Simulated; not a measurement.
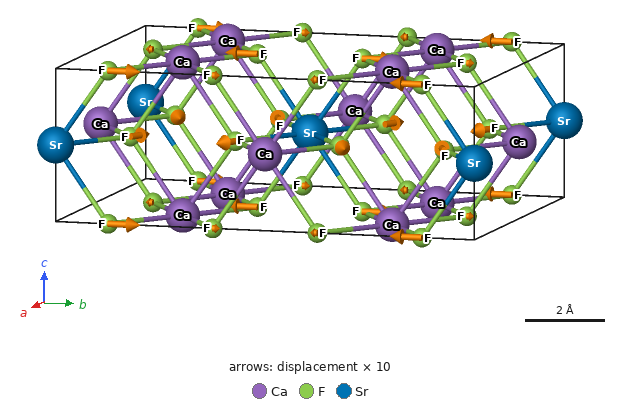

This is a relaxation of crystalline SrCa₃F₈ (built on the fluorite host type). The starting structure is drawn; orange arrows show the displacements (the part carried along by the change of the cell is left out), 10 times their true length.

A ball-and-stick model of the conventional cell (2 times the calculation's cell), seen slightly off an axis. Lengths and directions refer to the drawn axes.

Level of theory: DFT, PBE, plane waves, PAW. (plane-wave cutoff 420 eV; k-point mesh 4 × 4 × 6; occupations fermi dirac; smearing width 0.02 eV; no spin polarisation; cell and atoms relaxed; force threshold 0.005 eV/Å)

Q: Atoms of which element are displaced furthest, and by how much?

A: Fluorine: up to 0.087 Å, against 0.000 Å for calcium.

Q: What happened in the run?

A: The largest moves relative to the cell, 0.087 Å, are those of F atoms. Ca and Sr stay in place. The volume changes by +0.7 %, with a 7.902 → 7.912 Å (+0.1 %), b 11.175 → 11.214 Å (+0.4 %), c 3.951 → 3.959 Å (+0.2 %). Near-neighbour distances that change, for instance: F–Sr 2.419 → 2.495 Å, Ca–F 2.419 → 2.375 Å, Ca–F 2.419 → 2.436 Å, Ca–F 2.419 → 2.414 Å. Bond angles that change, for instance: Sr–F–Sr 109.5° → 106.1°, Ca–F–Ca 109.5° → 112.8°. The space group stays Cmmm (No. 65). After 5 accepted moves (7 points after the start) the energy has fallen by 12.3 meV per atom. Largest force component: 0.7 eV/Å at the start, 0.0006 eV/Å at the end. The pressure goes from 0.96 to 0.01 GPa. At 2 points the geometry stayed and the basis and grid were re-selected for the new cell (energy shift of 0.3 meV per atom at most each time).

Run time: the PBE relaxation behind this (12 atoms in its input) took 21 s of wall time on one NVIDIA H100 GPU, with 2 threads of AMD EPYC 7R13 (Zen 3). The machine was shared, so the time is rough. The program was a development build.
